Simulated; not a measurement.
## GdPd: single-point calculation

GdPd (Cmcm, 24 atoms in the cell), computed with DFT r2SCAN, scalar-relativistic, plane waves, PAW.

The structure was built on a prototype by a generator; it need not be a known phase. The run did not end well. It belongs to a series of runs on one base structure; here: all 12 sites taken by Gd.

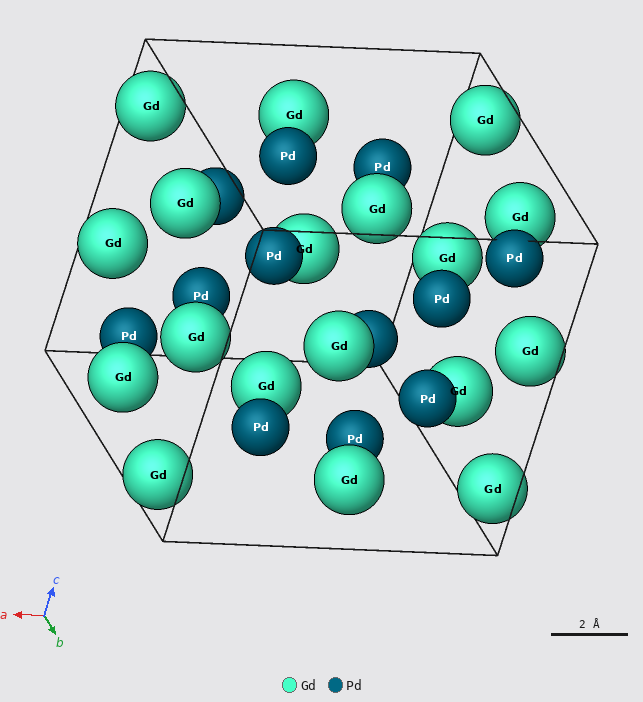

Fig. 1: The input geometry (spheres-only view of the cell of the calculation, seen at an oblique angle). An atom can appear more than once, as a periodic image.

The input
```yaml
crystal:
  lattice:
    - [5.6802201883, -5.3314922481, 4.5287067431]
    - [-5.6802201883, 5.3314922481, 4.5287067431]
    - [-5.6802201883, -5.3314922481, -4.5287067431]
  atoms:
    - { symbol: Gd, position: [0.4873627194, 0.625, 0.8623627194], spin: 7.84 }
    - { symbol: Gd, position: [0.4873627194, 0.2916666667, 0.5290293861], spin: 7.84 }
    - { symbol: Gd, position: [0.9873627194, 0.7916666667, 0.5290293861], spin: 7.84 }
    - { symbol: Gd, position: [0.9873627194, 0.125, 0.8623627194], spin: 7.84 }
    - { symbol: Gd, position: [0.4873627194, 0.9583333333, 0.1956960527], spin: 7.84 }
    - { symbol: Gd, position: [0.9873627194, 0.4583333333, 0.1956960527], spin: 7.84 }
    - { symbol: Gd, position: [0.0126372806, 0.875, 0.1376372806], spin: 7.84 }
    - { symbol: Gd, position: [0.0126372806, 0.5416666667, 0.8043039473], spin: 7.84 }
    - { symbol: Gd, position: [0.5126372806, 0.0416666667, 0.8043039473], spin: 7.84 }
    - { symbol: Gd, position: [0.5126372806, 0.375, 0.1376372806], spin: 7.84 }
    - { symbol: Gd, position: [0.0126372806, 0.2083333333, 0.4709706139], spin: 7.84 }
    - { symbol: Gd, position: [0.5126372806, 0.7083333333, 0.4709706139], spin: 7.84 }
    - { symbol: Pd, position: [0.2104569776, 0.625, 0.5854569776] }
    - { symbol: Pd, position: [0.2104569776, 0.2916666667, 0.2521236443] }
    - { symbol: Pd, position: [0.7104569776, 0.7916666667, 0.2521236443] }
    - { symbol: Pd, position: [0.7104569776, 0.125, 0.5854569776] }
    - { symbol: Pd, position: [0.2104569776, 0.9583333333, 0.918790311] }
    - { symbol: Pd, position: [0.7104569776, 0.4583333333, 0.918790311] }
    - { symbol: Pd, position: [0.2895430224, 0.875, 0.4145430224] }
    - { symbol: Pd, position: [0.2895430224, 0.5416666667, 0.081209689] }
    - { symbol: Pd, position: [0.7895430224, 0.0416666667, 0.081209689] }
    - { symbol: Pd, position: [0.7895430224, 0.375, 0.4145430224] }
    - { symbol: Pd, position: [0.2895430224, 0.2083333333, 0.7478763557] }
    - { symbol: Pd, position: [0.7895430224, 0.7083333333, 0.7478763557] }
basis:
  ecutwfc: 500
kpoints:
  mp_grid: { grid: [4, 4, 4] }
hamiltonian:
  xc: r2scan
scf:
  occupations: { method: gaussian, width: 0.05 }
  lower_state_search: "off"
output:
  forces: true
  stress: true
  eigenvalues: true
  populations: true
magnetization:
  spin_polarized: true
```

Hardware: 8 threads of Arm Neoverse V1, 24 GiB of memory available, shared host.

Command:
```bash
dft run input.yaml --threads 8 --pin off --max-ram 14336MiB --backend cpu --events-out ev --progress --plain --runs-dir out
```

Log
```
Gd: projections on atomic orbitals take those of the free atom [Kr 4d10] 4f7 5s2 5p6 5d1 6s2, of charge +0.00 (hamiltonian.pseudopotentials.projection_atoms); the dataset's partial waves leave at most 2.5e-4 of an orbital's norm unspanned inside its sphere
Engine: dft, aarch64-unknown-linux-gnu
Pseudopotentials: kind: paw
Pseudopotential: Gd, paw, valence charge 18, recommended cutoff 500 eV (meta_gga), Gd.paw
Pseudopotential: Pd, paw, valence charge 18, recommended cutoff 500 eV (meta_gga), Pd.paw
Functional definition: r2SCAN
  parameter k0 = 0.174
  parameter k1 = 0.065
  parameter a1 = 4.9479
  exchange = r2scan_x(k0 = k0, k1 = k1, a1 = a1)
  correlation = r2scan_c
Crystal: 24 atoms, lattice volume = 548.590 Å³
Basis set: ecut = 500 eV, 14003 PW (Γ), exchange–correlation on 288×288×288 points (64 copies of the dense FFT grid, shifted against one another)
Bands: 316, of which v1, the nominal top of the filled ones, is band 216 counted from 1 (215 counted from 0)
Symmetry: 48 space group operations
Space group: Cmcm (ITA 63), of the structure as read, at distance tolerance 8.2e-5 Å
Magnetic group: BNS 63.457 (UNI 555), of the structure as read, at distance tolerance 8.2e-5 Å
k-points: 18 of 64
Non-local potential: Gd, projectors of the file, l = 0: 3, l = 1: 2, l = 2: 2, l = 3: 3
Non-local potential: Pd, projectors of the file, l = 0: 2, l = 1: 2, l = 2: 2, l = 3: 1
PAW form: soft (Blöchl's): semilocal exchange-correlation on the pseudo side does not see the compensation charge
PAW frozen core: Gd, regenerated for the run's functional (the file was generated under x = pbe(κ = 0.804, μ = 0.2195149727645171), c = pbe(β = 0.06672455060314922))
PAW frozen core: Pd, regenerated for the run's functional (the file was generated under x = pbe(κ = 0.804, μ = 0.2195149727645171), c = pbe(β = 0.06672455060314922))
PAW one-centre angular grid: Gd, 2702 points (default); XC on 224 Gauss nodes
PAW one-centre angular grid: Pd, 590 points (default); XC on 160 Gauss nodes
Initial density: superposition of atomic densities (chi_scale 0.1, normalization cell, long waves kept (reshape's long-wave potential 0.00 eV rms))
Starting moments: Σ|m| = 94.08 μB on 12 of 24 sites
Initial wavefunctions: pseudopotential atomic-orbital guess
Functional: x = r2scan, c = r2scan; τ floored in thin density (d = 2e-4 eV/Å³)
SCF iter   1: F=-186299.333030 eV  HF=-196299.289930 eV  |F-HF|=1.00e4  |Δ(HF+E_count)|=         —  Δρ=7.66e-1 (↑3.57e-1 ↓7.66e-1)  dr2=9.67e3  dr2_τ=4.36e1  dr2_m=3.53e2  M=25.050 μB ∫|m|=25.115 μB  β_m=0.30  ethr=3.10e-3  ⟨swp⟩=5.2  Hψ=36307  notcnv=0  defer=406
preconditioner: auto → Kerker (q_TF=auto, 2.622 Å⁻¹)  [metal: Δε(μ)=0.003 eV  Ē_g=10.735 eV  σ=0.050 eV  W_gap=0.03  n_scr=170 (ndim 8)  ℏωp=28.0 eV  f_vac=0.000  D(μ)=29.32/eV (n_scr^D=288)]
spin=Collinear: Kerker preconditioning applied to the charge; magnetization (m = ρ↑ − ρ↓) channel mixes plain (no charge-response kernel on spin).
SCF iter   2: F=-189196.698589 eV  HF=-197252.712451 eV  |F-HF|=8.06e3  |Δ(HF+E_count)|=    9.53e2  Δρ=7.57e-1 (↑7.57e-1 ↓4.25e-1)  dr2=7.03e3  dr2_τ=5.42e1  dr2_m=1.72e2  M=11.080 μB ∫|m|=11.784 μB  β_m=0.30  ethr=3.10e-3  ⟨swp⟩=14.9  Hψ=53140  notcnv=0  defer=1953  κ⁻¹=1.0e0(r=1)
SCF iter   3: F=-194825.163782 eV  HF=-195979.098929 eV  |F-HF|=1.15e3  |Δ(HF+E_count)|=    1.27e3  Δρ=3.76e-1 (↑8.16e-2 ↓3.76e-1)  dr2=9.75e2  dr2_τ=1.94e1  dr2_m=1.36e2  M=67.479 μB ∫|m|=67.517 μB  β_m=1.00  ethr=3.10e-3  ⟨swp⟩=13.5  Hψ=65579  notcnv=0  defer=1834  κ⁻¹=8.7e-3(r=2)
SCF iter   4: F=-193774.575031 eV  HF=-195949.209290 eV  |F-HF|=2.17e3  |Δ(HF+E_count)|=    2.99e1  Δρ=3.50e-1 (↑2.01e-1 ↓3.50e-1)  dr2=1.82e3  dr2_τ=7.06e0  dr2_m=3.28e1  M=41.596 μB ∫|m|=41.877 μB  β_m=0.30  ethr=3.10e-3  ⟨swp⟩=7.3  Hψ=44430  notcnv=0  defer=1659  κ⁻¹=1.5e-4(r=3)
SCF iter   5: F=-195965.099889 eV  HF=-195938.983584 eV  |F-HF|=2.61e1  |Δ(HF+E_count)|=    1.02e1  Δρ=2.50e-1 (↑1.90e-1 ↓2.50e-1)  dr2=4.27e1  dr2_τ=5.38e0  dr2_m=2.39e2  M=87.922 μB ∫|m|=88.101 μB  β_m=1.00  ethr=3.10e-3  ⟨swp⟩=5.4  Hψ=29666  notcnv=0  defer=1797  κ⁻¹=2.1e-5(r=4)
SCF iter   6: F=-195587.749982 eV  HF=-195910.366092 eV  |F-HF|=3.23e2  |Δ(HF+E_count)|=    2.86e1  Δρ=1.79e-1 (↑1.79e-1 ↓7.13e-2)  dr2=3.38e2  dr2_τ=1.03e0  dr2_m=1.60e1  M=80.600 μB ∫|m|=80.859 μB  β_m=0.30  ethr=3.10e-3  ⟨swp⟩=6.6  Hψ=32341  notcnv=0  defer=1704  κ⁻¹=1.0e-5(r=5)
SCF iter   7: F=-195884.832287 eV  HF=-195948.377019 eV  |F-HF|=6.35e1  |Δ(HF+E_count)|=    3.80e1  Δρ=7.74e-2 (↑5.41e-2 ↓7.74e-2)  dr2=1.05e2  dr2_τ=1.10e0  dr2_m=8.13e-1  M=87.966 μB ∫|m|=88.477 μB  β_m=1.00  ethr=3.10e-3  ⟨swp⟩=5.4  Hψ=26972  notcnv=0  defer=1637  κ⁻¹=4.2e-6(r=6)
SCF iter   8: F=-195921.995249 eV  HF=-195976.593079 eV  |F-HF|=5.46e1  |Δ(HF+E_count)|=    2.82e1  Δρ=6.17e-2 (↑5.10e-2 ↓6.17e-2)  dr2=7.84e1  dr2_τ=2.37e-1  dr2_m=1.67e-1  M=89.215 μB ∫|m|=89.920 μB  β_m=1.00  ethr=3.10e-3  ⟨swp⟩=3.4  Hψ=18746  notcnv=0  defer=1703  κ⁻¹=7.7e-7(r=7)
SCF iter   9: F=-195960.326971 eV  HF=-195988.618772 eV  |F-HF|=2.83e1  |Δ(HF+E_count)|=    1.20e1  Δρ=4.95e-2 (↑3.71e-2 ↓4.95e-2)  dr2=4.82e1  dr2_τ=1.40e-1  dr2_m=2.18e-1  M=89.848 μB ∫|m|=90.734 μB  β_m=1.00  ethr=3.10e-3  ⟨swp⟩=4.5  Hψ=20557  notcnv=0  defer=1709  κ⁻¹=6.7e-8(r=8)
SCF iter  10: F=-195973.882916 eV  HF=-195997.285500 eV  |F-HF|=2.34e1  |Δ(HF+E_count)|=    8.67e0  Δρ=3.82e-2 (↑3.56e-2 ↓3.82e-2)  dr2=3.54e1  dr2_τ=7.16e-2  dr2_m=1.02e-2  M=89.819 μB ∫|m|=90.823 μB  β_m=1.20  ethr=3.10e-3  ⟨swp⟩=2.9  Hψ=15145  notcnv=0  defer=1708
Mixer restart at iter 10: flushing history
spin-set hold released at iteration 10 (site moments contracting): the magnetisation degrees of freedom join the quasi-Newton model from the next iteration; the mixer history was flushed
SCF iter  11: F=-195998.065420 eV  HF=-195997.474833 eV  |F-HF|=5.91e-1  |Δ(HF+E_count)|=   1.89e-1  Δρ=2.36e-2 (↑1.52e-2 ↓2.36e-2)  dr2=1.03e1  dr2_τ=7.15e-2  dr2_m=1.02e-1  M=89.972 μB ∫|m|=91.120 μB  β_m=1.20  ethr=3.10e-3  ⟨swp⟩=5.0  Hψ=25300  notcnv=0  defer=1706  κ⁻¹=1.0e0(r=1)
SCF iter  12: F=-196003.484553 eV  HF=-196002.206734 eV  |F-HF|=1.28e0  |Δ(HF+E_count)|=    4.73e0  Δρ=1.19e-2 (↑1.19e-2 ↓6.45e-3)  dr2=1.56e0  dr2_τ=1.35e-2  dr2_m=1.19e-1  M=89.594 μB ∫|m|=90.888 μB  β_m=1.20  ethr=2.39e-3  ⟨swp⟩=4.5  Hψ=29173  notcnv=0  defer=1721  κ⁻¹=4.2e-2(r=2)
SCF iter  13: F=-196003.881216 eV  HF=-196003.889596 eV  |F-HF|=8.38e-3  |Δ(HF+E_count)|=    1.68e0  Δρ=6.95e-3 (↑6.95e-3 ↓5.55e-3)  dr2=8.77e-1  dr2_τ=1.21e-2  dr2_m=1.83e-2  M=89.461 μB ∫|m|=90.737 μB  β_m=1.20  ethr=3.60e-4  ⟨swp⟩=3.4  Hψ=22180  notcnv=0  defer=1727  κ⁻¹=7.3e-3(r=3)
SCF iter  14: F=-196004.154807 eV  HF=-196003.563351 eV  |F-HF|=5.91e-1  |Δ(HF+E_count)|=   3.26e-1  Δρ=2.71e-3 (↑2.71e-3 ↓1.40e-3)  dr2=4.31e-2  dr2_τ=1.23e-3  dr2_m=5.64e-3  M=89.231 μB ∫|m|=90.501 μB  β_m=1.20  ethr=2.03e-4  ⟨swp⟩=4.6  Hψ=21886  notcnv=0  defer=1729  κ⁻¹=1.2e-3(r=4)
SCF iter  15: F=-196004.193346 eV  HF=-196003.780484 eV  |F-HF|=4.13e-1  |Δ(HF+E_count)|=   2.17e-1  Δρ=2.42e-3 (↑2.42e-3 ↓1.37e-3)  dr2=3.59e-2  dr2_τ=1.07e-3  dr2_m=2.35e-3  M=89.269 μB ∫|m|=90.553 μB  β_m=1.20  ethr=9.98e-6  ⟨swp⟩=3.8  Hψ=21494  notcnv=0  defer=1726  κ⁻¹=1.9e-4(r=5)
```

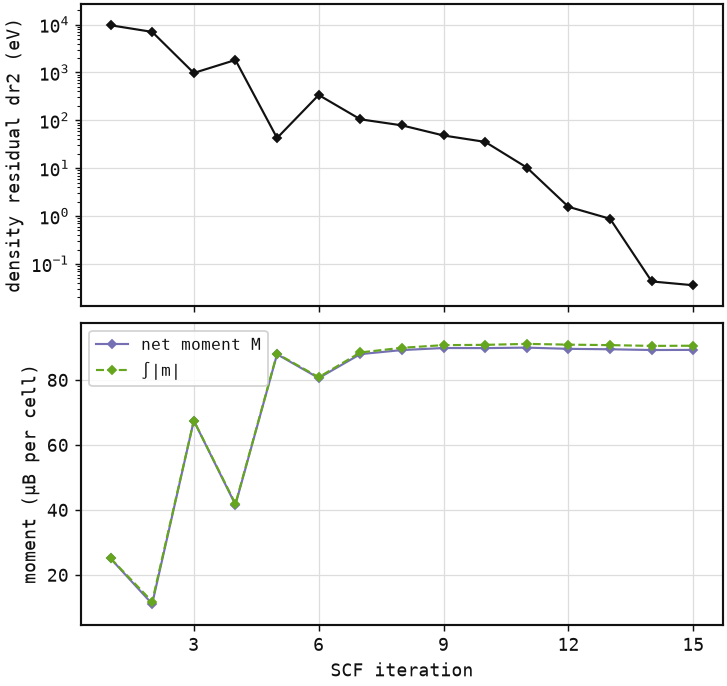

Fig. 2: Convergence of the self-consistent field: density residual dr2 and magnetic moment against the SCF iteration. The run ended after 15 iterations. The net moment doesn't settle. Over the last steps it still swings between 89.2 and 90.0 μB per cell.

```
Error: SIGTERM received: cancelled by the caller after 15 completed SCF iterations
```

What the run reported

| quantity | value |
| --- | --- |
| outcome | stopped at the time limit |
| space group (tolerance 0.01 Å) | Cmcm (63) |
| wall time | 4.2 min (CPU time 32 min) |
| peak memory | 11 GiB |

The run was cut off by its time limit, so the output is incomplete. The electronic state found may not be the lowest one.
